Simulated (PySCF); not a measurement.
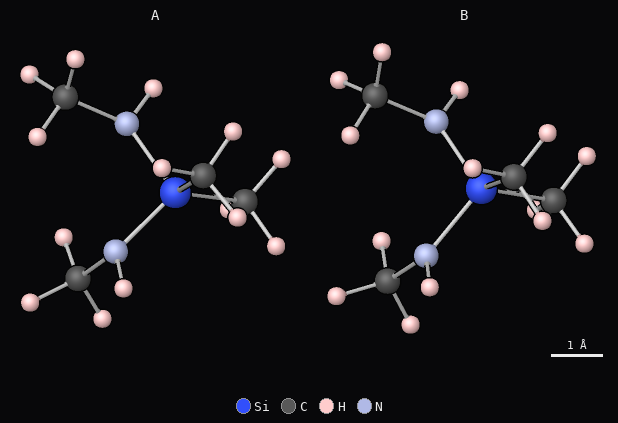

Two geometries of C4H14N2Si, drawn at one scale. One is the start of a relaxation, the other its converged end. The picture is a ball-and-stick view, seen at a tilt.

Level of theory: PySCF, PBE0-D3(BJ)/def2-SVP geometry optimisation, gas phase. 

Q: Which one is relaxed?

A: Structure B is the relaxed one. The start comes from GFN2-xTB. Its atoms were then displaced at random by about 0.03 Å. An H atom moves most after the best rigid fit: 0.22 Å. By element the largest moves are H 0.22 Å, Si 0.10 Å, N 0.10 Å, C 0.05 Å. Some distances before and after: C–H 1.020 → 1.102 Å, N–Si 1.809 → 1.734 Å, C–H 1.178 → 1.105 Å, N–Si 1.676 → 1.734 Å. Among the angles between lasting bonds that change: C–Si–N 121.3° → 115.2°, N–Si–N 100.7° → 106.8°, H–C–H 112.6° → 107.3°. After 9 geometry steps the energy has fallen by 64.5 kJ/mol.

Run time: the PBE0-D3(BJ)/def2-SVP geometry optimisation behind this (21 atoms in its input) took 51 s of wall time on 2 threads of AMD EPYC 9R45, with a peak memory of 0.78 GiB. The host was shared, so the time is rough.
